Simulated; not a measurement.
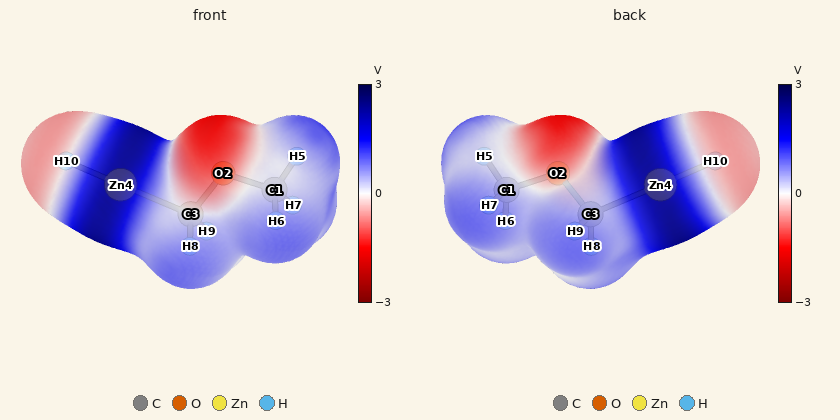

Figure. C$_{2}$H$_{6}$OZn (SMILES CO[CH2][ZnH]). The electrostatic potential painted on the density surface at 0.004 e/bohr³, seen from the front and from behind; the colour scale runs from red (negative) to blue (positive).

Geometry: PBE0-D4/def2-TZVP.

Method: RKS PBE0-D4/def2-TZVPP.

The calculation's input:

```
crystal:
  periodic: [false, false, false]
  atoms:
    - {symbol: C, position_ang: [-0.778691, 1.010622, 1.021982]}
    - {symbol: O, position_ang: [-0.365595, -0.247187, 0.565263]}
    - {symbol: C, position_ang: [0.426959, -0.163349, -0.606494]}
    - {symbol: Zn, position_ang: [0.918134, -1.996769, -1.109924]}
    - {symbol: H, position_ang: [-1.379432, 0.860924, 1.920831]}
    - {symbol: H, position_ang: [0.081726, 1.649351, 1.268582]}
    - {symbol: H, position_ang: [-1.386515, 1.530695, 0.267545]}
    - {symbol: H, position_ang: [1.318944, 0.457478, -0.421402]}
    - {symbol: H, position_ang: [-0.132699, 0.340428, -1.411672]}
    - {symbol: H, position_ang: [1.297169, -3.442194, -1.494703]}
basis:
  gaussian: {orbitals: def2-TZVPP}
hamiltonian: {xc: pbe0, dispersion: d4}
output: {orbitals: {seedname: orbitals}}
```

Launched as:

```sh
dft run in.yaml --threads 4 --pin off --events-out ev --progress --plain --max-ram 10444MiB
```

Describe the electrostatic potential map.

Answer. The most negative region (about −1.5 V, or −35 kcal/mol for a unit charge) lies over O2, the most positive (about +2.4 V, or +55 kcal/mol for a unit charge) over Zn4. O2 is a likely acceptor of a hydrogen bond.

Run time: the PBE0-D4/def2-TZVPP single point behind this (10 atoms in its input) took 2.4 s of wall time on 4 threads of Arm Neoverse V2. The host was shared, and the program was a development build.
